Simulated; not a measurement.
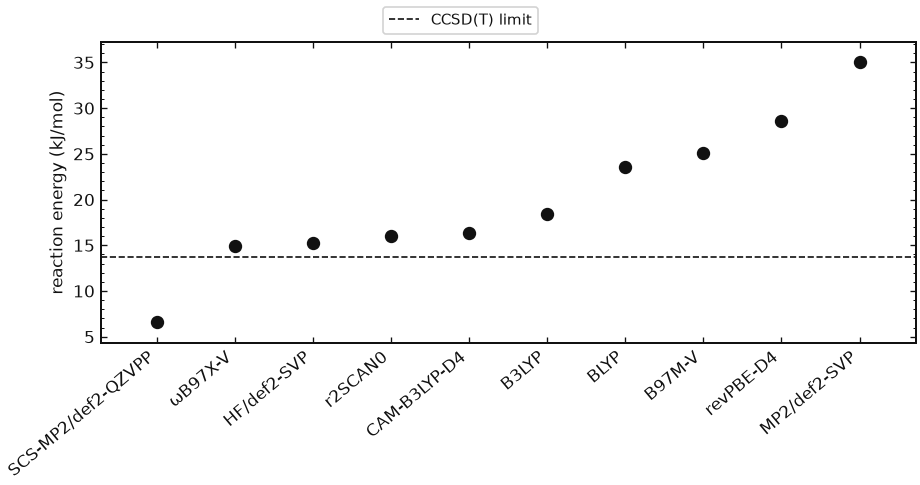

Electronic reaction energy of CH₇BSSi (CB([SiH3])S) → CH₇BSSi (BC[SiH2]S) (SMILES in brackets) at several levels (functionals in def2-TZVPP unless a basis is named), isolated molecules at PBE0-D4 triple-zeta geometries, minima by their frequencies, no zero-point or thermal terms. The line is frozen-core CCSD(T) at the basis limit (MP2 extrapolated from triple and quadruple zeta, plus CCSD(T) less MP2 in a smaller set). No dispersion term is added to r2SCAN0, B3LYP and BLYP. The distance of SCS-MP2/def2-QZVPP, HF/def2-SVP and MP2/def2-SVP to the limit includes basis error.

### What range do the values span, the line included?

From 6.6 kJ/mol (SCS-MP2/def2-QZVPP) to 35.0 kJ/mol (MP2/def2-SVP).

### Give the values.

```csv
level,kJ/mol,less CCSD(T) limit
SCS-MP2/def2-QZVPP,6.6,−7.1
ωB97X-V,14.9,1.2
HF/def2-SVP,15.2,1.6
r2SCAN0,16.1,2.4
CAM-B3LYP-D4,16.4,2.7
B3LYP,18.4,4.7
BLYP,23.6,9.9
B97M-V,25.1,11.4
revPBE-D4,28.6,14.9
MP2/def2-SVP,35.0,21.3
CCSD(T) limit,13.7,0.0
```

Caveats: one conformer of each flexible molecule.
